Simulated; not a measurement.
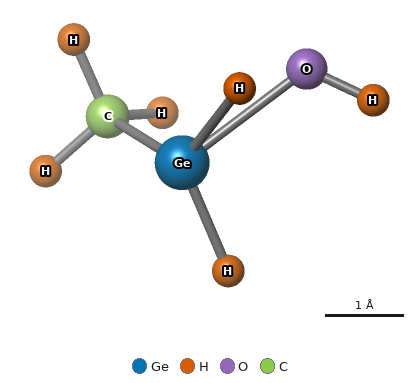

Fig. 1: The starting structure (ball-and-stick view, seen at a tilt). Sticks mark near contacts. Bond lengths as drawn: C–Ge 1.96 Å, C–H 1.09 Å, Ge–H 1.55 to 1.63 Å, Ge–O 2.00 Å and H–O 0.95 Å.

**CH6GeO: molecular dynamics (part 1 of 3)**

- system: CH6GeO
- method: RHF/def2-SVP

It belongs to a series of runs on one base structure; here: dynamics from the highest image of the converged band.

**Input file**
```yaml
crystal:
  periodic: [false, false, false]
  atoms:
    - { symbol: Ge, position_ang: [-0.304698, -0.065125, 0.358294] }
    - { symbol: H, position_ang: [0.866107, -0.157241, 1.487867] }
    - { symbol: O, position_ang: [1.689319, 0.102231, 0.454131] }
    - { symbol: H, position_ang: [2.213091, -0.637455, 0.170724] }
    - { symbol: C, position_ang: [-0.877723, 1.545679, -0.598364] }
    - { symbol: H, position_ang: [-1.932502, 1.476877, -0.870212] }
    - { symbol: H, position_ang: [-0.728312, 2.433822, 0.014036] }
    - { symbol: H, position_ang: [-0.289757, 1.643005, -1.513685] }
    - { symbol: H, position_ang: [-0.537626, -1.253494, -0.605393] }
basis:
  gaussian: { orbitals: def2-SVP }
hamiltonian:
  xc: hf
md:
  timestep: 0.5
  n_steps: 200
  ensemble: nve
  temperature: 300.0
  initial_velocities: maxwell_boltzmann
  seed: 5234
```

Hardware: 1 thread of Intel Xeon (Granite Rapids), 32 GiB of memory available, shared host.

Launched with:
```bash
dft run input.yaml --threads 1 --pin off --max-ram 2048MiB --backend cpu --events-out ev --progress --plain --runs-dir out
```

**What the program printed**
```
Engine: dft, x86_64-unknown-linux-gnu
Functional definition: HF
  exchange = exact_x
  correlation = 0
970 factors; integrals over basis functions are off by at most 3.5e-4 eV
mean field evaluation 1: about -59620.3671 eV, gradient 3.8e1 eV
mean field evaluation 2: about -59620.4053 eV, gradient 3.8e1 eV
mean field evaluation 4: about -59623.6007 eV, gradient 3.7e0 eV
mean field evaluation 8: about -59623.6580 eV, gradient 1.2e-3 eV
mean field -59623.65800777 eV, -2191.1290174188 hartree, gradient 2.1e-5 eV, S^2 0.000000; 0 other end points of the search recorded, 0 dependent functions left out
the calculation of the forces begins
reference -59623.65800777 eV, -2191.1290174188 hartree; 26, 26 occupied and 64, 64 virtual orbitals, 970 factors
md step     0: t =     0.00 fs  T =   300.0 K  F+E_penalty+E_count = -59623.65800777 eV  E_kin = 0.271446 eV  conserved = -59623.38656178 eV  (35 SCF iters)
these checks for a lower state are left out or cut short: starts, cluster_reference, orbital_swaps, neighbouring_geometries, increment
970 factors; integrals over basis functions are off by at most 3.4e-4 eV
mean field evaluation 16: about -59623.6477 eV, gradient 1.6e-3 eV
mean field -59623.64766546 eV, -2191.1286373457 hartree, gradient 1.7e-5 eV, S^2 0.000000; 0 other end points of the search recorded, 0 dependent functions left out
the calculation of the forces begins
reference -59623.64766546 eV, -2191.1286373457 hartree; 26, 26 occupied and 64, 64 virtual orbitals, 970 factors
md step     1: t =     0.50 fs  T =   288.8 K  F+E_penalty+E_count = -59623.64766546 eV  E_kin = 0.261318 eV  conserved = -59623.38634776 eV  (37 SCF iters)
[... from here on the SCF iterations and repeated set-up lines of each step are left out, up to the last step ...]
md step     2: t =     1.00 fs  T =   260.4 K  F+E_penalty+E_count = -59623.62122612 eV  E_kin = 0.235594 eV  conserved = -59623.38563236 eV  (37 SCF iters)
md step     3: t =     1.50 fs  T =   226.9 K  F+E_penalty+E_count = -59623.58999288 eV  E_kin = 0.205284 eV  conserved = -59623.38470911 eV  (38 SCF iters)
md step     4: t =     2.00 fs  T =   203.7 K  F+E_penalty+E_count = -59623.56833634 eV  E_kin = 0.184332 eV  conserved = -59623.38400433 eV  (35 SCF iters)
md step     5: t =     2.50 fs  T =   202.7 K  F+E_penalty+E_count = -59623.56724037 eV  E_kin = 0.183442 eV  conserved = -59623.38379877 eV  (35 SCF iters)
md step     6: t =     3.00 fs  T =   227.7 K  F+E_penalty+E_count = -59623.59010152 eV  E_kin = 0.206067 eV  conserved = -59623.38403431 eV  (36 SCF iters)
md step     7: t =     3.50 fs  T =   275.4 K  F+E_penalty+E_count = -59623.63356793 eV  E_kin = 0.249183 eV  conserved = -59623.38438483 eV  (35 SCF iters)
md step     8: t =     4.00 fs  T =   340.3 K  F+E_penalty+E_count = -59623.69243186 eV  E_kin = 0.307930 eV  conserved = -59623.38450155 eV  (35 SCF iters)
md step     9: t =     4.50 fs  T =   420.8 K  F+E_penalty+E_count = -59623.76501102 eV  E_kin = 0.380783 eV  conserved = -59623.38422809 eV  (35 SCF iters)
md step    10: t =     5.00 fs  T =   521.7 K  F+E_penalty+E_count = -59623.85574334 eV  E_kin = 0.472040 eV  conserved = -59623.38370364 eV  (36 SCF iters)
md step    11: t =     5.50 fs  T =   652.0 K  F+E_penalty+E_count = -59623.97336003 eV  E_kin = 0.589951 eV  conserved = -59623.38340876 eV  (35 SCF iters)
md step    12: t =     6.00 fs  T =   817.6 K  F+E_penalty+E_count = -59624.12399864 eV  E_kin = 0.739793 eV  conserved = -59623.38420521 eV  (33 SCF iters)
md step    13: t =     6.50 fs  T =  1007.7 K  F+E_penalty+E_count = -59624.29902892 eV  E_kin = 0.911831 eV  conserved = -59623.38719776 eV  (33 SCF iters)
md step    14: t =     7.00 fs  T =  1180.2 K  F+E_penalty+E_count = -59624.46062177 eV  E_kin = 1.067873 eV  conserved = -59623.39274867 eV  (32 SCF iters)
md step    15: t =     7.50 fs  T =  1263.4 K  F+E_penalty+E_count = -59624.54095704 eV  E_kin = 1.143149 eV  conserved = -59623.39780763 eV  (32 SCF iters)
md step    16: t =     8.00 fs  T =  1212.9 K  F+E_penalty+E_count = -59624.49169482 eV  E_kin = 1.097477 eV  conserved = -59623.39421752 eV  (32 SCF iters)
md step    17: t =     8.50 fs  T =  1118.1 K  F+E_penalty+E_count = -59624.39134599 eV  E_kin = 1.011650 eV  conserved = -59623.37969589 eV  (32 SCF iters)
md step    18: t =     9.00 fs  T =  1185.5 K  F+E_penalty+E_count = -59624.44701787 eV  E_kin = 1.072686 eV  conserved = -59623.37433220 eV  (33 SCF iters)
md step    19: t =     9.50 fs  T =  1477.8 K  F+E_penalty+E_count = -59624.72639231 eV  E_kin = 1.337150 eV  conserved = -59623.38924235 eV  (32 SCF iters)
md step    20: t =    10.00 fs  T =  1795.9 K  F+E_penalty+E_count = -59625.02734368 eV  E_kin = 1.624955 eV  conserved = -59623.40238887 eV  (34 SCF iters)
md step    21: t =    10.50 fs  T =  1933.5 K  F+E_penalty+E_count = -59625.15193859 eV  E_kin = 1.749510 eV  conserved = -59623.40242873 eV  (32 SCF iters)
md step    22: t =    11.00 fs  T =  1858.7 K  F+E_penalty+E_count = -59625.07811346 eV  E_kin = 1.681788 eV  conserved = -59623.39632572 eV  (33 SCF iters)
md step    23: t =    11.50 fs  T =  1650.7 K  F+E_penalty+E_count = -59624.88386038 eV  E_kin = 1.493567 eV  conserved = -59623.39029358 eV  (32 SCF iters)
md step    24: t =    12.00 fs  T =  1404.2 K  F+E_penalty+E_count = -59624.65649855 eV  E_kin = 1.270575 eV  conserved = -59623.38592344 eV  (33 SCF iters)
md step    25: t =    12.50 fs  T =  1193.2 K  F+E_penalty+E_count = -59624.46275936 eV  E_kin = 1.079665 eV  conserved = -59623.38309464 eV  (32 SCF iters)
md step    26: t =    13.00 fs  T =  1067.1 K  F+E_penalty+E_count = -59624.34707304 eV  E_kin = 0.965511 eV  conserved = -59623.38156231 eV  (33 SCF iters)
md step    27: t =    13.50 fs  T =  1053.0 K  F+E_penalty+E_count = -59624.33396287 eV  E_kin = 0.952779 eV  conserved = -59623.38118361 eV  (34 SCF iters)
md step    28: t =    14.00 fs  T =  1158.0 K  F+E_penalty+E_count = -59624.42964971 eV  E_kin = 1.047773 eV  conserved = -59623.38187642 eV  (34 SCF iters)
md step    29: t =    14.50 fs  T =  1369.6 K  F+E_penalty+E_count = -59624.62294524 eV  E_kin = 1.239225 eV  conserved = -59623.38372001 eV  (34 SCF iters)
md step    30: t =    15.00 fs  T =  1654.4 K  F+E_penalty+E_count = -59624.88405913 eV  E_kin = 1.496944 eV  conserved = -59623.38711481 eV  (34 SCF iters)
md step    31: t =    15.50 fs  T =  1952.6 K  F+E_penalty+E_count = -59625.15939650 eV  E_kin = 1.766709 eV  conserved = -59623.39268729 eV  (31 SCF iters)
md step    32: t =    16.00 fs  T =  2171.5 K  F+E_penalty+E_count = -59625.36502786 eV  E_kin = 1.964833 eV  conserved = -59623.40019455 eV  (32 SCF iters)
md step    33: t =    16.50 fs  T =  2201.3 K  F+E_penalty+E_count = -59625.39714062 eV  E_kin = 1.991753 eV  conserved = -59623.40538803 eV  (31 SCF iters)
md step    34: t =    17.00 fs  T =  1994.9 K  F+E_penalty+E_count = -59625.20299660 eV  E_kin = 1.805032 eV  conserved = -59623.39796463 eV  (31 SCF iters)
md step    35: t =    17.50 fs  T =  1704.4 K  F+E_penalty+E_count = -59624.91859537 eV  E_kin = 1.542169 eV  conserved = -59623.37642658 eV  (31 SCF iters)
md step    36: t =    18.00 fs  T =  1635.5 K  F+E_penalty+E_count = -59624.84916921 eV  E_kin = 1.479846 eV  conserved = -59623.36932282 eV  (31 SCF iters)
md step    37: t =    18.50 fs  T =  1878.8 K  F+E_penalty+E_count = -59625.08850524 eV  E_kin = 1.699943 eV  conserved = -59623.38856271 eV  (32 SCF iters)
md step    38: t =    19.00 fs  T =  2178.9 K  F+E_penalty+E_count = -59625.37506412 eV  E_kin = 1.971546 eV  conserved = -59623.40351776 eV  (31 SCF iters)
md step    39: t =    19.50 fs  T =  2289.5 K  F+E_penalty+E_count = -59625.47424532 eV  E_kin = 2.071630 eV  conserved = -59623.40261541 eV  (32 SCF iters)
md step    40: t =    20.00 fs  T =  2181.3 K  F+E_penalty+E_count = -59625.36923545 eV  E_kin = 1.973680 eV  conserved = -59623.39555569 eV  (32 SCF iters)
md step    41: t =    20.50 fs  T =  1946.2 K  F+E_penalty+E_count = -59625.15021884 eV  E_kin = 1.760926 eV  conserved = -59623.38929278 eV  (32 SCF iters)
md step    42: t =    21.00 fs  T =  1683.9 K  F+E_penalty+E_count = -59624.90882220 eV  E_kin = 1.523634 eV  conserved = -59623.38518801 eV  (35 SCF iters)
md step    43: t =    21.50 fs  T =  1466.1 K  F+E_penalty+E_count = -59624.70923747 eV  E_kin = 1.326532 eV  conserved = -59623.38270504 eV  (33 SCF iters)
md step    44: t =    22.00 fs  T =  1337.9 K  F+E_penalty+E_count = -59624.59182278 eV  E_kin = 1.210527 eV  conserved = -59623.38129592 eV  (34 SCF iters)
md step    45: t =    22.50 fs  T =  1324.8 K  F+E_penalty+E_count = -59624.57958053 eV  E_kin = 1.198711 eV  conserved = -59623.38086929 eV  (34 SCF iters)
md step    46: t =    23.00 fs  T =  1433.6 K  F+E_penalty+E_count = -59624.67892072 eV  E_kin = 1.297135 eV  conserved = -59623.38178613 eV  (34 SCF iters)
md step    47: t =    23.50 fs  T =  1646.2 K  F+E_penalty+E_count = -59624.87424770 eV  E_kin = 1.489513 eV  conserved = -59623.38473514 eV  (33 SCF iters)
md step    48: t =    24.00 fs  T =  1909.6 K  F+E_penalty+E_count = -59625.11835773 eV  E_kin = 1.727865 eV  conserved = -59623.39049320 eV  (33 SCF iters)
md step    49: t =    24.50 fs  T =  2127.0 K  F+E_penalty+E_count = -59625.32348964 eV  E_kin = 1.924521 eV  conserved = -59623.39896852 eV  (33 SCF iters)
md step    50: t =    25.00 fs  T =  2170.3 K  F+E_penalty+E_count = -59625.36989282 eV  E_kin = 1.963720 eV  conserved = -59623.40617267 eV  (32 SCF iters)
md step    51: t =    25.50 fs  T =  1961.0 K  F+E_penalty+E_count = -59625.17551585 eV  E_kin = 1.774374 eV  conserved = -59623.40114220 eV  (32 SCF iters)
md step    52: t =    26.00 fs  T =  1623.1 K  F+E_penalty+E_count = -59624.84788069 eV  E_kin = 1.468580 eV  conserved = -59623.37930056 eV  (32 SCF iters)
md step    53: t =    26.50 fs  T =  1475.5 K  F+E_penalty+E_count = -59624.70404283 eV  E_kin = 1.335093 eV  conserved = -59623.36894958 eV  (31 SCF iters)
md step    54: t =    27.00 fs  T =  1653.2 K  F+E_penalty+E_count = -59624.88330048 eV  E_kin = 1.495822 eV  conserved = -59623.38747802 eV  (32 SCF iters)
md step    55: t =    27.50 fs  T =  1914.3 K  F+E_penalty+E_count = -59625.13557656 eV  E_kin = 1.732133 eV  conserved = -59623.40344317 eV  (33 SCF iters)
md step    56: t =    28.00 fs  T =  1998.2 K  F+E_penalty+E_count = -59625.21054086 eV  E_kin = 1.807977 eV  conserved = -59623.40256401 eV  (33 SCF iters)
md step    57: t =    28.50 fs  T =  1869.6 K  F+E_penalty+E_count = -59625.08663156 eV  E_kin = 1.691691 eV  conserved = -59623.39494049 eV  (33 SCF iters)
md step    58: t =    29.00 fs  T =  1626.0 K  F+E_penalty+E_count = -59624.85944770 eV  E_kin = 1.471206 eV  conserved = -59623.38824155 eV  (33 SCF iters)
md step    59: t =    29.50 fs  T =  1372.2 K  F+E_penalty+E_count = -59624.62566242 eV  E_kin = 1.241569 eV  conserved = -59623.38409310 eV  (33 SCF iters)
md step    60: t =    30.00 fs  T =  1179.5 K  F+E_penalty+E_count = -59624.44923467 eV  E_kin = 1.067233 eV  conserved = -59623.38200172 eV  (34 SCF iters)
md step    61: t =    30.50 fs  T =  1086.0 K  F+E_penalty+E_count = -59624.36392866 eV  E_kin = 0.982623 eV  conserved = -59623.38130555 eV  (34 SCF iters)
md step    62: t =    31.00 fs  T =  1105.1 K  F+E_penalty+E_count = -59624.38155878 eV  E_kin = 0.999942 eV  conserved = -59623.38161705 eV  (35 SCF iters)
md step    63: t =    31.50 fs  T =  1231.7 K  F+E_penalty+E_count = -59624.49734836 eV  E_kin = 1.114461 eV  conserved = -59623.38288765 eV  (34 SCF iters)
md step    64: t =    32.00 fs  T =  1442.6 K  F+E_penalty+E_count = -59624.69071343 eV  E_kin = 1.305261 eV  conserved = -59623.38545277 eV  (36 SCF iters)
md step    65: t =    32.50 fs  T =  1691.9 K  F+E_penalty+E_count = -59624.92088260 eV  E_kin = 1.530886 eV  conserved = -59623.38999638 eV  (33 SCF iters)
md step    66: t =    33.00 fs  T =  1903.0 K  F+E_penalty+E_count = -59625.11882442 eV  E_kin = 1.721882 eV  conserved = -59623.39694287 eV  (33 SCF iters)
md step    67: t =    33.50 fs  T =  1970.3 K  F+E_penalty+E_count = -59625.18680673 eV  E_kin = 1.782725 eV  conserved = -59623.40408131 eV  (33 SCF iters)
md step    68: t =    34.00 fs  T =  1811.4 K  F+E_penalty+E_count = -59625.04168677 eV  E_kin = 1.638959 eV  conserved = -59623.40272744 eV  (33 SCF iters)
md step    69: t =    34.50 fs  T =  1501.7 K  F+E_penalty+E_count = -59624.74293551 eV  E_kin = 1.358776 eV  conserved = -59623.38415953 eV  (33 SCF iters)
md step    70: t =    35.00 fs  T =  1337.7 K  F+E_penalty+E_count = -59624.57816251 eV  E_kin = 1.210368 eV  conserved = -59623.36779466 eV  (32 SCF iters)
md step    71: t =    35.50 fs  T =  1533.0 K  F+E_penalty+E_count = -59624.76920258 eV  E_kin = 1.387074 eV  conserved = -59623.38212817 eV  (34 SCF iters)
md step    72: t =    36.00 fs  T =  1897.5 K  F+E_penalty+E_count = -59625.12029467 eV  E_kin = 1.716906 eV  conserved = -59623.40338872 eV  (33 SCF iters)
md step    73: t =    36.50 fs  T =  2104.9 K  F+E_penalty+E_count = -59625.31119659 eV  E_kin = 1.904535 eV  conserved = -59623.40666198 eV  (33 SCF iters)
md step    74: t =    37.00 fs  T =  2050.3 K  F+E_penalty+E_count = -59625.25404762 eV  E_kin = 1.855121 eV  conserved = -59623.39892634 eV  (33 SCF iters)
md step    75: t =    37.50 fs  T =  1820.7 K  F+E_penalty+E_count = -59625.03793419 eV  E_kin = 1.647393 eV  conserved = -59623.39054075 eV  (33 SCF iters)
md step    76: t =    38.00 fs  T =  1542.9 K  F+E_penalty+E_count = -59624.78095301 eV  E_kin = 1.396086 eV  conserved = -59623.38486664 eV  (34 SCF iters)
md step    77: t =    38.50 fs  T =  1312.4 K  F+E_penalty+E_count = -59624.56922977 eV  E_kin = 1.187441 eV  conserved = -59623.38178859 eV  (36 SCF iters)
md step    78: t =    39.00 fs  T =  1183.7 K  F+E_penalty+E_count = -59624.45163499 eV  E_kin = 1.071073 eV  conserved = -59623.38056190 eV  (34 SCF iters)
md step    79: t =    39.50 fs  T =  1179.8 K  F+E_penalty+E_count = -59624.44820987 eV  E_kin = 1.067518 eV  conserved = -59623.38069162 eV  (35 SCF iters)
md step    80: t =    40.00 fs  T =  1298.5 K  F+E_penalty+E_count = -59624.55691176 eV  E_kin = 1.174866 eV  conserved = -59623.38204540 eV  (35 SCF iters)
md step    81: t =    40.50 fs  T =  1514.9 K  F+E_penalty+E_count = -59624.75558719 eV  E_kin = 1.370704 eV  conserved = -59623.38488336 eV  (36 SCF iters)
md step    82: t =    41.00 fs  T =  1778.2 K  F+E_penalty+E_count = -59624.99876247 eV  E_kin = 1.608936 eV  conserved = -59623.38982677 eV  (34 SCF iters)
md step    83: t =    41.50 fs  T =  2003.8 K  F+E_penalty+E_count = -59625.21044561 eV  E_kin = 1.813074 eV  conserved = -59623.39737200 eV  (35 SCF iters)
md step    84: t =    42.00 fs  T =  2074.4 K  F+E_penalty+E_count = -59625.28257997 eV  E_kin = 1.876984 eV  conserved = -59623.40559613 eV  (33 SCF iters)
md step    85: t =    42.50 fs  T =  1889.7 K  F+E_penalty+E_count = -59625.11536270 eV  E_kin = 1.709823 eV  conserved = -59623.40553925 eV  (34 SCF iters)
md step    86: t =    43.00 fs  T =  1510.3 K  F+E_penalty+E_count = -59624.75270035 eV  E_kin = 1.366573 eV  conserved = -59623.38612770 eV  (37 SCF iters)
md step    87: t =    43.50 fs  T =  1253.3 K  F+E_penalty+E_count = -59624.49998663 eV  E_kin = 1.133971 eV  conserved = -59623.36601523 eV  (35 SCF iters)
md step    88: t =    44.00 fs  T =  1384.2 K  F+E_penalty+E_count = -59624.63179597 eV  E_kin = 1.252494 eV  conserved = -59623.37930227 eV  (35 SCF iters)
md step    89: t =    44.50 fs  T =  1732.6 K  F+E_penalty+E_count = -59624.96985706 eV  E_kin = 1.567703 eV  conserved = -59623.40215421 eV  (36 SCF iters)
md step    90: t =    45.00 fs  T =  1952.0 K  F+E_penalty+E_count = -59625.17237252 eV  E_kin = 1.766219 eV  conserved = -59623.40615384 eV  (35 SCF iters)
```

Timing: the run behind this (9 atoms in its input) needed 3.7 min of wall time on one thread of Intel Xeon 6975P-C (Granite Rapids). The machine was shared with other jobs. The program was a development build.
